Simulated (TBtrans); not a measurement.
# Transmission: five Rh atoms in a K chain

The transmission of five Rh atoms in a K chain, at zero bias (PBE in SIESTA and TBtrans, DZP basis). The grey steps count the channels that the perfect lead has open at each energy, the most that could pass. Both spins are treated alike.

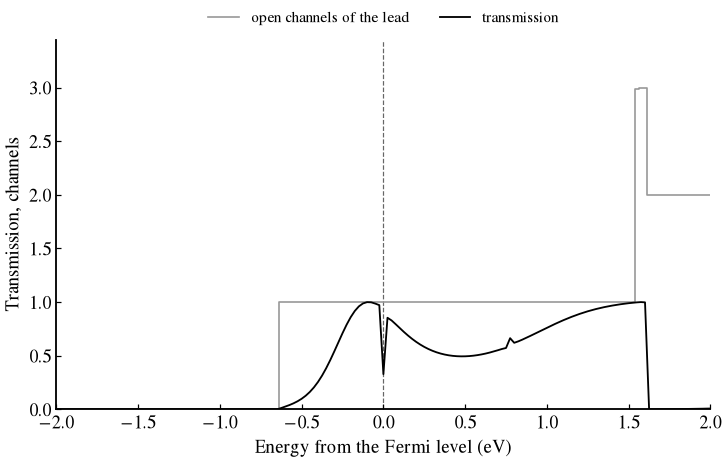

At the Fermi level the lead offers one channel for each spin, of which 0.328 gets through. That makes a conductance of 0.328 G₀ (G₀ = 2e²/h) at low temperature; averaged over the energies that count at 300 K it is 0.748 G₀. The leads are straight, evenly spaced chains, which a free chain of such atoms needn't be.

Values given without a source come from calculations.

Cost of the run (TBtrans, transmission, PBE, K8Rh5, 13 atoms, k-mesh 1×1×2, basis DZP, transverse mesh 1×1): 0.83 s of wall time on 4 MPI ranks of Arm Neoverse V1, shared host. The earlier runs whose files it reads are not counted.
